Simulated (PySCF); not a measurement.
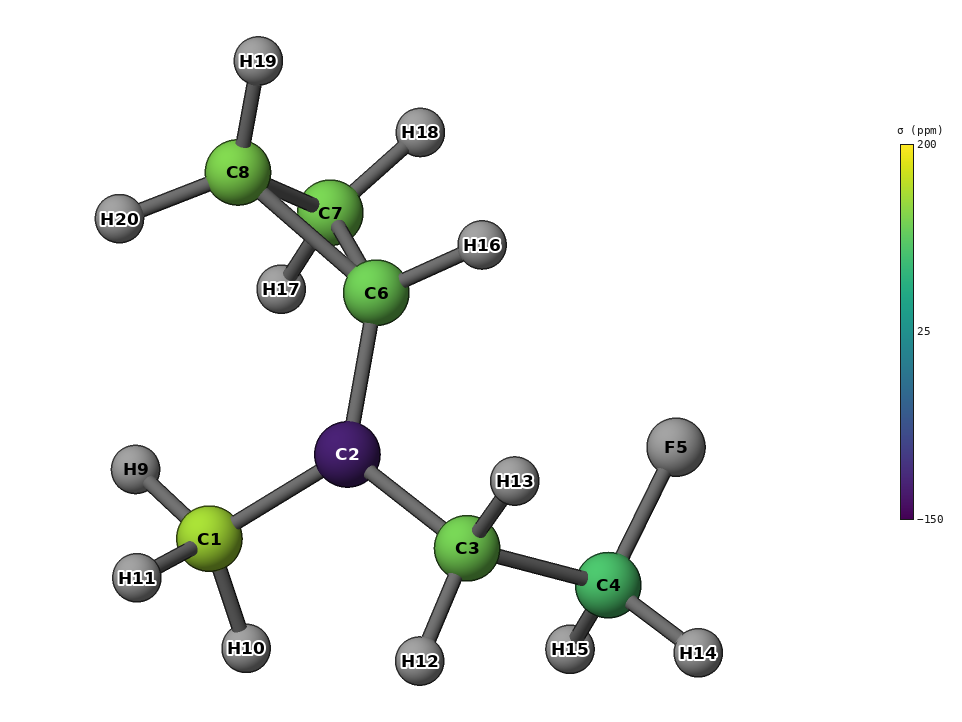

Atoms are coloured by their isotropic NMR shieldings (C only, the others grey). The species has charge +1 and is a spin singlet. Geometry: an end point of a reaction path computed with GFN2-xTB. Method: GIAO PBE0/pcSseg-1 NMR shielding, non-relativistic, gas phase (PySCF 2.14.0).

List the isotropic NMR shieldings of the C atoms.

| atom | σ (ppm) |
| --- | --- |
| C1 | 153.4 |
| C2 | −117.4 |
| C3 | 126.5 |
| C4 | 101.2 |
| C6 | 123.9 |
| C7 | 128.2 |
| C8 | 133.0 |

Cost: the PBE0/pcSseg-1 NMR shielding run behind this (20 atoms in its input) took 38 s of wall time on one thread of Intel Xeon Platinum 8259CL, with a peak memory of 0.9 GiB. The host was shared, so the time is rough.
